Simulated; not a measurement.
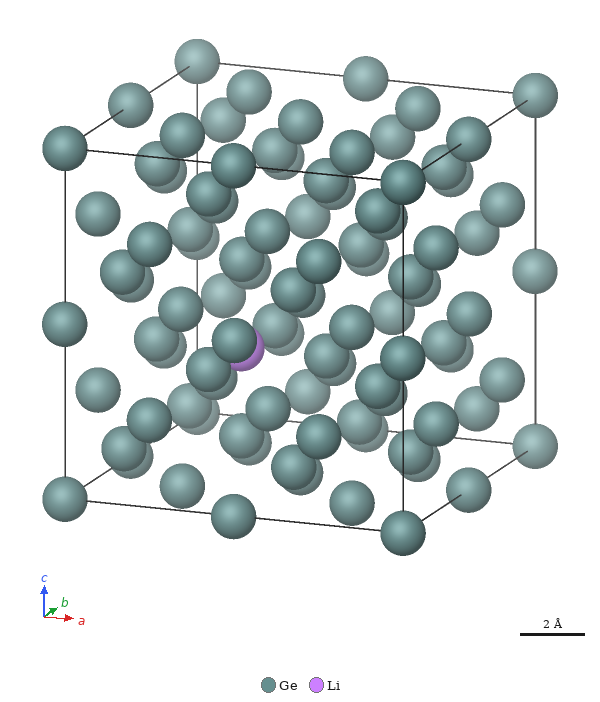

Fig. 1: The starting structure (spheres-only view of the cell of the calculation, seen at an oblique angle). An atom can appear more than once, as a periodic image.

## Nudged elastic band of Ge64Li (part 1 of 4)

Ge64Li (defect cell, 65 atoms in the cell), computed with DFT, PBEsol, PAW, plane waves.

### What the program printed
```
Pseudopotentials: kind: paw
Functional definition: PBEsol
  exchange = pbesol_x
  correlation = pbesol_c
parallel-image band execution: 3 concurrent image workers
NEB image 0
Crystal: 65 atoms, lattice volume = 1462.593 Å³
Basis set: ecut = 420 eV, 28425 PW (Γ), exchange–correlation on 160×160×160 points (8 copies of the dense FFT grid, shifted against one another)
Bands: 541, of which v1, the nominal top of the filled ones, is band 450 counted from 1 (449 counted from 0)
Symmetry: 1 space group operations
k-points: 1
Non-local potential: Ge, projectors of the file, l = 0: 2, l = 1: 2, l = 2: 3, l = 3: 1
Non-local potential: Li, projectors of the file, l = 0: 3, l = 1: 2, l = 2: 1
PAW form: soft (Blöchl's): semilocal exchange-correlation on the pseudo side does not see the compensation charge
PAW frozen core: Ge, regenerated for the run's functional, and the local potential with it (the file was generated under x = pbe(κ = 0.804, μ = 0.2195149727645171), c = pbe(β = 0.06672455060314922))
PAW one-centre angular grid: Ge, 590 points (default); XC on 64 Gauss nodes
PAW one-centre angular grid: Li, 110 points (default); XC on 64 Gauss nodes
Initial density: superposition of atomic densities (chi_scale 0.1, normalization cell, long waves kept (reshape's long-wave potential 0.10 eV rms))
Starting moments: Σ|m| = 1.001 μB on 11 of 65 sites
Initial wavefunctions: pseudopotential atomic-orbital guess
Functional: x = pbesol(κ = 0.804, μ = 0.12345679012345678), c = pbesol(β = 0.046)
iter 1 solved again at ethr=2.02e-3 eV; its pass at ethr=3.10e-3 eV (dr2=1.82e1 eV) is discarded
SCF iter   1: F=—  HF=-272429.992586 eV  |F-HF|=—  |Δ(HF+E_count)|=         —  Δρ=1.75e-2 (↑1.72e-2 ↓1.75e-2)  dr2=1.83e1  dr2_m=1.78e-1  M=0.192 μB ∫|m|=0.222 μB  β_m=0.30  ethr=2.02e-3  ⟨swp⟩=1.0  Hψ=5106  notcnv=0
preconditioner: auto → Kerker (q_TF=auto, 2.516 Å⁻¹)  [metal: Δε(μ)=0.008 eV  Ē_g=22.189 eV  σ=0.010 eV  W_gap=0.19  n_scr=388 (ndim 8)  ℏωp=29.1 eV  f_vac=0.000  D(μ)=48.15/eV (n_scr^D=364)]
spin=Collinear: Kerker preconditioning applied to the charge; magnetization (m = ρ↑ − ρ↓) channel mixes plain (no charge-response kernel on spin).
SCF iter   2: F=—  HF=-272429.035582 eV  |F-HF|=—  |Δ(HF+E_count)|=   9.57e-1  Δρ=1.39e-2 (↑1.35e-2 ↓1.39e-2)  dr2=1.26e1  dr2_m=8.84e-2  M=0.188 μB ∫|m|=0.214 μB  β_m=0.30  ethr=2.02e-3  ⟨swp⟩=1.0  Hψ=1082  notcnv=0
SCF iter   3: F=—  HF=-272426.612194 eV  |F-HF|=—  |Δ(HF+E_count)|=    2.42e0  Δρ=3.88e-3 (↑3.36e-3 ↓3.88e-3)  dr2=1.17e0  dr2_m=4.40e-2  M=0.181 μB ∫|m|=0.206 μB  β_m=0.30  ethr=1.40e-3  ⟨swp⟩=4.0  Hψ=1406  notcnv=0
SCF iter   4: F=—  HF=-272426.532591 eV  |F-HF|=—  |Δ(HF+E_count)|=   7.96e-2  Δρ=2.75e-3 (↑2.69e-3 ↓2.75e-3)  dr2=5.86e-1  dr2_m=2.17e-2  M=0.185 μB ∫|m|=0.209 μB  β_m=0.30  ethr=1.30e-4  ⟨swp⟩=2.0  Hψ=2104  notcnv=0  defer=87
SCF iter   5: F=—  HF=-272426.610129 eV  |F-HF|=—  |Δ(HF+E_count)|=   7.75e-2  Δρ=1.60e-3 (↑1.60e-3 ↓1.43e-3)  dr2=1.49e-1  dr2_m=1.08e-2  M=0.192 μB ∫|m|=0.216 μB  β_m=0.30  ethr=6.52e-5  ⟨swp⟩=3.5  Hψ=2029  notcnv=0  defer=87
SCF iter   6: F=—  HF=-272426.591135 eV  |F-HF|=—  |Δ(HF+E_count)|=   1.90e-2  Δρ=7.88e-4 (↑7.88e-4 ↓7.43e-4)  dr2=2.80e-2  dr2_m=5.37e-3  M=0.201 μB ∫|m|=0.225 μB  β_m=0.30  ethr=1.66e-5  ⟨swp⟩=2.5  Hψ=2027  notcnv=0  defer=87
SCF iter   7: F=—  HF=-272426.599982 eV  |F-HF|=—  |Δ(HF+E_count)|=   8.85e-3  Δρ=5.90e-4 (↑5.37e-4 ↓5.90e-4)  dr2=1.55e-2  dr2_m=2.67e-3  M=0.211 μB ∫|m|=0.237 μB  β_m=0.30  ethr=3.11e-6  ⟨swp⟩=3.0  Hψ=1981  notcnv=0  defer=164
Mixer restart at iter 7: flushing history
spin-set hold released at iteration 7 (site moments contracting): the magnetisation degrees of freedom join the quasi-Newton model from the next iteration; the mixer history was flushed
SCF iter   8: F=—  HF=-272426.598615 eV  |F-HF|=—  |Δ(HF+E_count)|=   1.37e-3  Δρ=4.14e-4 (↑3.93e-4 ↓4.14e-4)  dr2=1.28e-2  dr2_m=1.34e-3  M=0.222 μB ∫|m|=0.249 μB  β_m=0.57  ethr=1.72e-6  ⟨swp⟩=1.0  Hψ=908  notcnv=0  defer=164
SCF iter   9: F=—  HF=-272426.601334 eV  |F-HF|=—  |Δ(HF+E_count)|=   2.72e-3  Δρ=1.26e-4 (↑1.08e-4 ↓1.26e-4)  dr2=5.69e-3  dr2_m=3.74e-5  M=0.266 μB ∫|m|=0.300 μB  β_m=0.63  ethr=1.42e-6  ⟨swp⟩=2.0  Hψ=1031  notcnv=0  defer=164
SCF iter  10: F=—  HF=-272426.602634 eV  |F-HF|=—  |Δ(HF+E_count)|=   1.30e-3  Δρ=7.68e-5 (↑7.68e-5 ↓6.97e-5)  dr2=2.14e-3  dr2_m=3.80e-5  M=0.325 μB ∫|m|=0.367 μB  β_m=0.81  ethr=6.32e-7  ⟨swp⟩=2.0  Hψ=1043  notcnv=0  defer=164
SCF iter  11: F=—  HF=-272426.598802 eV  |F-HF|=—  |Δ(HF+E_count)|=   3.83e-3  Δρ=4.79e-5 (↑4.79e-5 ↓4.34e-5)  dr2=7.25e-5  dr2_m=2.26e-5  M=0.470 μB ∫|m|=0.533 μB  β_m=0.91  ethr=2.38e-7  ⟨swp⟩=2.0  Hψ=1487  notcnv=0  defer=164
SCF iter  12: F=—  HF=-272426.600139 eV  |F-HF|=—  |Δ(HF+E_count)|=   1.34e-3  Δρ=3.73e-5 (↑3.73e-5 ↓3.61e-5)  dr2=7.84e-6  dr2_m=1.68e-5  M=0.569 μB ∫|m|=0.649 μB  β_m=0.95  ethr=8.07e-9  ⟨swp⟩=2.0  Hψ=1895  notcnv=0  defer=164
SCF iter  13: F=—  HF=-272426.600211 eV  |F-HF|=—  |Δ(HF+E_count)|=   7.20e-5  Δρ=3.09e-5 (↑3.07e-5 ↓3.09e-5)  dr2=3.30e-6  dr2_m=1.20e-5  M=0.611 μB ∫|m|=0.700 μB  β_m=0.98  ethr=8.72e-10  ⟨swp⟩=2.5  Hψ=1812  notcnv=0  defer=164
SCF iter  14: F=—  HF=-272426.600306 eV  |F-HF|=—  |Δ(HF+E_count)|=   9.56e-5  Δρ=1.34e-5 (↑1.29e-5 ↓1.34e-5)  dr2=3.37e-6  dr2_m=1.94e-6  M=0.689 μB ∫|m|=0.794 μB  β_m=0.99  ethr=3.67e-10  ⟨swp⟩=3.0  Hψ=2066  notcnv=0  defer=164
SCF iter  15: F=—  HF=-272426.600319 eV  |F-HF|=—  |Δ(HF+E_count)|=   1.28e-5  Δρ=4.57e-6 (↑4.22e-6 ↓4.57e-6)  dr2=5.63e-7  dr2_m=2.20e-7  M=0.714 μB ∫|m|=0.825 μB  β_m=0.99  ethr=3.67e-10  ⟨swp⟩=3.0  Hψ=1896  notcnv=0  defer=164
iter 16 did not close the SCF: its close was put off for a magnetic moment that had not settled (scf_convergence_deferred on its scf_iter line)
SCF iter  16: F=-272426.600321 eV  HF=-272426.600321 eV  |F-HF|=3.29e-8  |Δ(HF+E_count)|=   1.37e-6  Δρ=9.70e-7 (↑8.68e-7 ↓9.70e-7)  dr2=7.52e-8  dr2_m=5.09e-9  M=0.723 μB ∫|m|=0.836 μB  β_m=0.99  ethr=1.11e-11  ⟨swp⟩=2.0  Hψ=3160  notcnv=0
iter 17 did not close the SCF: its close was put off for a magnetic moment that had not settled (scf_convergence_deferred on its scf_iter line)
SCF iter  17: F=-272426.600321 eV  HF=-272426.600321 eV  |F-HF|=4.39e-8  |Δ(HF+E_count)|=   4.92e-8  Δρ=6.02e-7 (↑6.02e-7 ↓5.85e-7)  dr2=2.10e-8  dr2_m=1.10e-9  M=0.724 μB ∫|m|=0.838 μB  β_m=0.78  ethr=8.36e-12  ⟨swp⟩=1.0  Hψ=2896  notcnv=0
NSCF: frozen V_eff on 1 k-points
NEB image 6
preconditioner: auto → Kerker (q_TF=auto, 2.516 Å⁻¹)  [metal: Δε(μ)=0.007 eV  Ē_g=22.190 eV  σ=0.010 eV  W_gap=0.18  n_scr=388 (ndim 8)  ℏωp=29.1 eV  f_vac=0.000  D(μ)=48.32/eV (n_scr^D=364)]
spin=Collinear: Kerker preconditioning applied to the charge; magnetization (m = ρ↑ − ρ↓) channel mixes plain (no charge-response kernel on spin).
Mixer restart at iter 7: flushing history
spin-set hold released at iteration 7 (site moments contracting): the magnetisation degrees of freedom join the quasi-Newton model from the next iteration; the mixer history was flushed
NSCF: frozen V_eff on 1 k-points
NEB end point (image 0): max|allowed force component| = 1.093e-2 eV/Å (the criterion of neb.relax_end_points is 1.200e-2)
NEB end point (image 6): max|allowed force component| = 4.931e-1 eV/Å (the criterion of neb.relax_end_points is 1.200e-2)
NEB image 0, for its relaxation
Initial density: handed on by an earlier stage of this run
Starting moments: Σ|m| = 1.001 μB on 11 of 65 sites; this step starts from the density that it was given
Initial wavefunctions: those handed on with the density
preconditioner: auto → Resta (q_TF=auto, 2.516 Å⁻¹)  ε∞=2.7  [insulator: Δε(μ)=0.037 eV  Ē_g=22.342 eV  σ=0.010 eV  W_gap=0.72  n_scr=388 (ndim 8)  ℏωp=29.1 eV  f_vac=0.059  D(μ)=23.79/eV (n_scr^D=122)  ε∞_Penn≈2.7]
spin=Collinear: Resta preconditioning applied to the charge; magnetization (m = ρ↑ − ρ↓) channel mixes plain (no charge-response kernel on spin).
NEB image 0
preconditioner: auto → Resta (q_TF=auto, 2.516 Å⁻¹)  ε∞=2.7  [insulator: Δε(μ)=0.037 eV  Ē_g=22.342 eV  σ=0.010 eV  W_gap=0.72  n_scr=388 (ndim 8)  ℏωp=29.1 eV  f_vac=0.059  D(μ)=23.78/eV (n_scr^D=122)  ε∞_Penn≈2.7]
spin=Collinear: Resta preconditioning applied to the charge; magnetization (m = ρ↑ − ρ↓) channel mixes plain (no charge-response kernel on spin).
NSCF: frozen V_eff on 1 k-points
NEB end point (image 0): relaxed in 2 SCF iterations, 0.000000 eV lower, largest move of an atom 0.000 Å; moment 0.724 (absolute 0.805) to 0.724 (absolute 0.805) μB; not tested for a saddle point
NEB image 6, for its relaxation
preconditioner: auto → Resta (q_TF=auto, 2.516 Å⁻¹)  ε∞=2.7  [insulator: Δε(μ)=0.037 eV  Ē_g=22.343 eV  σ=0.010 eV  W_gap=0.72  n_scr=388 (ndim 8)  ℏωp=29.1 eV  f_vac=0.059  D(μ)=23.76/eV (n_scr^D=122)  ε∞_Penn≈2.7]
spin=Collinear: Resta preconditioning applied to the charge; magnetization (m = ρ↑ − ρ↓) channel mixes plain (no charge-response kernel on spin).
NEB image 6, for its relaxation
preconditioner: auto → Resta (q_TF=auto, 2.516 Å⁻¹)  ε∞=2.7  [insulator: Δε(μ)=0.036 eV  Ē_g=22.345 eV  σ=0.010 eV  W_gap=0.72  n_scr=388 (ndim 8)  ℏωp=29.1 eV  f_vac=0.058  D(μ)=23.99/eV (n_scr^D=122)  ε∞_Penn≈2.7]
spin=Collinear: Resta preconditioning applied to the charge; magnetization (m = ρ↑ − ρ↓) channel mixes plain (no charge-response kernel on spin).
NEB image 6, for its relaxation
spin=Collinear: Resta preconditioning applied to the charge; magnetization (m = ρ↑ − ρ↓) channel mixes plain (no charge-response kernel on spin).
NEB image 6, for its relaxation
preconditioner: auto → Resta (q_TF=auto, 2.516 Å⁻¹)  ε∞=2.7  [insulator: Δε(μ)=0.037 eV  Ē_g=22.342 eV  σ=0.010 eV  W_gap=0.72  n_scr=388 (ndim 8)  ℏωp=29.1 eV  f_vac=0.059  D(μ)=23.75/eV (n_scr^D=122)  ε∞_Penn≈2.7]
spin=Collinear: Resta preconditioning applied to the charge; magnetization (m = ρ↑ − ρ↓) channel mixes plain (no charge-response kernel on spin).
NEB image 6
spin=Collinear: Resta preconditioning applied to the charge; magnetization (m = ρ↑ − ρ↓) channel mixes plain (no charge-response kernel on spin).
NSCF: frozen V_eff on 1 k-points
NEB end point (image 6): relaxed in 23 SCF iterations, 0.230346 eV lower, largest move of an atom 0.089 Å; moment 0.724 (absolute 0.805) to 0.725 (absolute 0.805) μB; not tested for a saddle point
NEB image 1
preconditioner: auto → Kerker (q_TF=auto, 2.516 Å⁻¹)  [metal: Δε(μ)=0.008 eV  Ē_g=22.190 eV  σ=0.010 eV  W_gap=0.20  n_scr=388 (ndim 8)  ℏωp=29.1 eV  f_vac=0.000  D(μ)=48.10/eV (n_scr^D=364)]
spin=Collinear: Kerker preconditioning applied to the charge; magnetization (m = ρ↑ − ρ↓) channel mixes plain (no charge-response kernel on spin).
Mixer restart at iter 7: flushing history
spin-set hold released at iteration 7 (site moments contracting): the magnetisation degrees of freedom join the quasi-Newton model from the next iteration; the mixer history was flushed
NEB image 2
preconditioner: auto → Kerker (q_TF=auto, 2.516 Å⁻¹)  [metal: Δε(μ)=0.008 eV  Ē_g=22.190 eV  σ=0.010 eV  W_gap=0.20  n_scr=388 (ndim 8)  ℏωp=29.1 eV  f_vac=0.000  D(μ)=48.03/eV (n_scr^D=364)]
spin=Collinear: Kerker preconditioning applied to the charge; magnetization (m = ρ↑ − ρ↓) channel mixes plain (no charge-response kernel on spin).
Mixer restart at iter 7: flushing history
spin-set hold released at iteration 7 (site moments contracting): the magnetisation degrees of freedom join the quasi-Newton model from the next iteration; the mixer history was flushed
NEB image 3
preconditioner: auto → Kerker (q_TF=auto, 2.516 Å⁻¹)  [metal: Δε(μ)=0.008 eV  Ē_g=22.190 eV  σ=0.010 eV  W_gap=0.20  n_scr=388 (ndim 8)  ℏωp=29.1 eV  f_vac=0.000  D(μ)=47.99/eV (n_scr^D=364)]
spin=Collinear: Kerker preconditioning applied to the charge; magnetization (m = ρ↑ − ρ↓) channel mixes plain (no charge-response kernel on spin).
Mixer restart at iter 7: flushing history
spin-set hold released at iteration 7 (site moments contracting): the magnetisation degrees of freedom join the quasi-Newton model from the next iteration; the mixer history was flushed
NEB image 4
preconditioner: auto → Kerker (q_TF=auto, 2.516 Å⁻¹)  [metal: Δε(μ)=0.008 eV  Ē_g=22.190 eV  σ=0.010 eV  W_gap=0.20  n_scr=388 (ndim 8)  ℏωp=29.1 eV  f_vac=0.000  D(μ)=48.09/eV (n_scr^D=364)]
spin=Collinear: Kerker preconditioning applied to the charge; magnetization (m = ρ↑ − ρ↓) channel mixes plain (no charge-response kernel on spin).
Mixer restart at iter 7: flushing history
spin-set hold released at iteration 7 (site moments contracting): the magnetisation degrees of freedom join the quasi-Newton model from the next iteration; the mixer history was flushed
NEB image 5
preconditioner: auto → Kerker (q_TF=auto, 2.516 Å⁻¹)  [metal: Δε(μ)=0.008 eV  Ē_g=22.190 eV  σ=0.010 eV  W_gap=0.19  n_scr=388 (ndim 8)  ℏωp=29.1 eV  f_vac=0.000  D(μ)=48.24/eV (n_scr^D=364)]
spin=Collinear: Kerker preconditioning applied to the charge; magnetization (m = ρ↑ − ρ↓) channel mixes plain (no charge-response kernel on spin).
Mixer restart at iter 7: flushing history
spin-set hold released at iteration 7 (site moments contracting): the magnetisation degrees of freedom join the quasi-Newton model from the next iteration; the mixer history was flushed
NEB iter   1: max|band force component| = 6.651e-1 eV/Å  barrier→ = 0.5942 eV  barrier← = 0.5944 eV  Δτ_max = 0.0702 Å  (136 SCF iters)
  M     (μB):  +0.7242  +0.7259  +0.7287  +0.7296  +0.7288  +0.7258  +0.7246
  M_abs (μB):   0.8047   0.8065   0.8099   0.8109   0.8100   0.8064   0.8052
NEB image 1
preconditioner: auto → Resta (q_TF=auto, 2.516 Å⁻¹)  ε∞=2.7  [insulator: Δε(μ)=0.037 eV  Ē_g=22.342 eV  σ=0.010 eV  W_gap=0.72  n_scr=388 (ndim 8)  ℏωp=29.1 eV  f_vac=0.058  D(μ)=23.75/eV (n_scr^D=122)  ε∞_Penn≈2.7]
spin=Collinear: Resta preconditioning applied to the charge; magnetization (m = ρ↑ − ρ↓) channel mixes plain (no charge-response kernel on spin).
NEB image 2
preconditioner: auto → Resta (q_TF=auto, 2.516 Å⁻¹)  ε∞=2.7  [insulator: Δε(μ)=0.037 eV  Ē_g=22.341 eV  σ=0.010 eV  W_gap=0.73  n_scr=388 (ndim 8)  ℏωp=29.1 eV  f_vac=0.058  D(μ)=23.59/eV (n_scr^D=122)  ε∞_Penn≈2.7]
spin=Collinear: Resta preconditioning applied to the charge; magnetization (m = ρ↑ − ρ↓) channel mixes plain (no charge-response kernel on spin).
NEB image 3
preconditioner: auto → Resta (q_TF=auto, 2.516 Å⁻¹)  ε∞=2.7  [insulator: Δε(μ)=0.037 eV  Ē_g=22.340 eV  σ=0.010 eV  W_gap=0.73  n_scr=388 (ndim 8)  ℏωp=29.1 eV  f_vac=0.058  D(μ)=23.54/eV (n_scr^D=122)  ε∞_Penn≈2.7]
spin=Collinear: Resta preconditioning applied to the charge; magnetization (m = ρ↑ − ρ↓) channel mixes plain (no charge-response kernel on spin).
NEB image 4
spin=Collinear: Resta preconditioning applied to the charge; magnetization (m = ρ↑ − ρ↓) channel mixes plain (no charge-response kernel on spin).
NEB image 5
preconditioner: auto → Resta (q_TF=auto, 2.516 Å⁻¹)  ε∞=2.7  [insulator: Δε(μ)=0.037 eV  Ē_g=22.342 eV  σ=0.010 eV  W_gap=0.72  n_scr=388 (ndim 8)  ℏωp=29.1 eV  f_vac=0.058  D(μ)=23.76/eV (n_scr^D=122)  ε∞_Penn≈2.7]
spin=Collinear: Resta preconditioning applied to the charge; magnetization (m = ρ↑ − ρ↓) channel mixes plain (no charge-response kernel on spin).
NEB iter   2: max|band force component| = 8.500e-2 eV/Å  barrier→ = 0.4707 eV  barrier← = 0.4708 eV  CI = image 3  Δτ_max = 0.0229 Å  (38 SCF iters)
  M     (μB):  +0.7242  +0.7245  +0.7255  +0.7259  +0.7255  +0.7245  +0.7246
  M_abs (μB):   0.8047   0.8051   0.8062   0.8067   0.8062   0.8050   0.8052
NEB image 1
preconditioner: auto → Resta (q_TF=auto, 2.516 Å⁻¹)  ε∞=2.7  [insulator: Δε(μ)=0.037 eV  Ē_g=22.341 eV  σ=0.010 eV  W_gap=0.72  n_scr=388 (ndim 8)  ℏωp=29.1 eV  f_vac=0.058  D(μ)=23.77/eV (n_scr^D=122)  ε∞_Penn≈2.7]
spin=Collinear: Resta preconditioning applied to the charge; magnetization (m = ρ↑ − ρ↓) channel mixes plain (no charge-response kernel on spin).
NEB image 2
preconditioner: auto → Resta (q_TF=auto, 2.516 Å⁻¹)  ε∞=2.7  [insulator: Δε(μ)=0.037 eV  Ē_g=22.340 eV  σ=0.010 eV  W_gap=0.73  n_scr=388 (ndim 8)  ℏωp=29.1 eV  f_vac=0.058  D(μ)=23.71/eV (n_scr^D=122)  ε∞_Penn≈2.7]
spin=Collinear: Resta preconditioning applied to the charge; magnetization (m = ρ↑ − ρ↓) channel mixes plain (no charge-response kernel on spin).
NEB image 3
preconditioner: auto → Resta (q_TF=auto, 2.516 Å⁻¹)  ε∞=2.7  [insulator: Δε(μ)=0.037 eV  Ē_g=22.339 eV  σ=0.010 eV  W_gap=0.73  n_scr=388 (ndim 8)  ℏωp=29.1 eV  f_vac=0.058  D(μ)=23.69/eV (n_scr^D=122)  ε∞_Penn≈2.7]
spin=Collinear: Resta preconditioning applied to the charge; magnetization (m = ρ↑ − ρ↓) channel mixes plain (no charge-response kernel on spin).
NEB image 4
preconditioner: auto → Resta (q_TF=auto, 2.516 Å⁻¹)  ε∞=2.7  [insulator: Δε(μ)=0.037 eV  Ē_g=22.340 eV  σ=0.010 eV  W_gap=0.73  n_scr=388 (ndim 8)  ℏωp=29.1 eV  f_vac=0.058  D(μ)=23.72/eV (n_scr^D=122)  ε∞_Penn≈2.7]
spin=Collinear: Resta preconditioning applied to the charge; magnetization (m = ρ↑ − ρ↓) channel mixes plain (no charge-response kernel on spin).
NEB image 5
preconditioner: auto → Resta (q_TF=auto, 2.516 Å⁻¹)  ε∞=2.7  [insulator: Δε(μ)=0.037 eV  Ē_g=22.341 eV  σ=0.010 eV  W_gap=0.72  n_scr=388 (ndim 8)  ℏωp=29.1 eV  f_vac=0.058  D(μ)=23.78/eV (n_scr^D=122)  ε∞_Penn≈2.7]
spin=Collinear: Resta preconditioning applied to the charge; magnetization (m = ρ↑ − ρ↓) channel mixes plain (no charge-response kernel on spin).
NEB image 1
NSCF: frozen V_eff on 1 k-points
NEB image 2
NSCF: frozen V_eff on 1 k-points
NEB image 4
NSCF: frozen V_eff on 1 k-points
NEB image 5
NSCF: frozen V_eff on 1 k-points
NEB image 3
NSCF: frozen V_eff on 1 k-points
the band table was solved once a step of the walk had ended and its energy, with any forces and stress, was formed, with the checks that follow a solve (3624 applications of the Hamiltonian). They found nothing against the state; the energy, forces and stress were not computed again (output.eigenvalues in the input reference)
NEB iter   3: max|band force component| = 1.744e-2 eV/Å  barrier→ = 0.4635 eV  barrier← = 0.4636 eV  CI = image 3  Δτ_max = 0.0000 Å  (35 SCF iters)
  M     (μB):  +0.7242  +0.7246  +0.7256  +0.7260  +0.7256  +0.7246  +0.7246
  M_abs (μB):   0.8047   0.8051   0.8061   0.8066   0.8061   0.8050   0.8052
NEB image 0, for a test of the images' electronic states
NEB image 6, for a test of the images' electronic states
```

Cost: the PBEsol path search behind this (65 atoms in its input) took 3.3 min of wall time on one NVIDIA H100 GPU, with 4 threads of AMD EPYC 7R13. Launch command: `dft run in.yaml --threads 4 --pin off --max-ram 61750MiB --runs-dir r --events-out ev --progress --plain --backend cuda --devices 0, --max-vram 37GiB`. The host was shared, so the time is rough. The program was a development build.
